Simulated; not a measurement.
# CHF3: the cost of one run

Program: an electronic-structure code. Level of theory: RKS PBE-D4/def2-SVP. These are calculated values, not measurements.

### 1 The starting structure

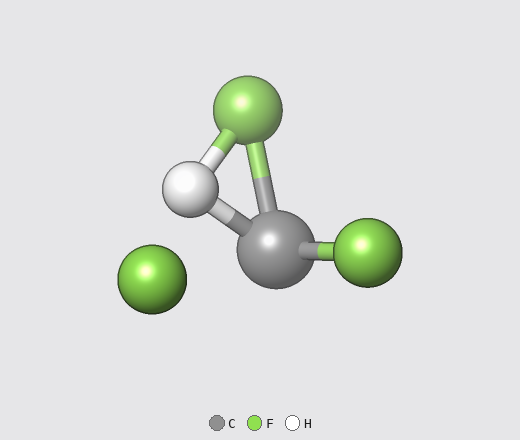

The starting structure, seen from a chosen angle (carbon grey, fluorine green, hydrogen white).

Coordinates:

```xyz
5

C    -0.4895   -0.3175   -0.2768
F     0.1279   -1.3820    0.1323
F     0.6048    0.4201   -0.9828
H     0.1185    0.6489    0.0165
F    -0.3616    0.6306    1.1107
```

### 2 A restrained relaxation towards end A

Springs on the bonds that form and break draw the guess towards this end; the thresholds are loose.

File input.yaml:

```yaml
crystal:
  periodic: [false, false, false]
  atoms:
    - { symbol: C, position_ang: [-0.4895, -0.3175, -0.2768] }
    - { symbol: F, position_ang: [0.1279, -1.382, 0.1323] }
    - { symbol: F, position_ang: [0.6048, 0.4201, -0.9828] }
    - { symbol: H, position_ang: [0.1185, 0.6489, 0.0165] }
    - { symbol: F, position_ang: [-0.3616, 0.6306, 1.1107] }
basis:
  gaussian: { orbitals: def2-SVP }
hamiltonian:
  xc: pbe
  dispersion: d4
relax:
  f_tol: 0.15
  max_steps: 25
  restrain:
    - { distance: [0, 3], at: 2.37, k: 30.0 }
    - { distance: [0, 4], at: 2.63, k: 30.0 }
    - { distance: [3, 4], at: 0.88, k: 30.0 }
```

Launch:

```bash
$ dft run input.yaml --threads 1 --pin off --max-ram 2048MiB --backend cpu --events-out ev --progress --plain --runs-dir out
```

**Question.** How long does this run take on 1 thread of Intel Xeon at 2.50GHz (Skylake/Cascade Lake), shared host, and how much memory does it need?

About 51 s, with a peak of 0.12 GiB.
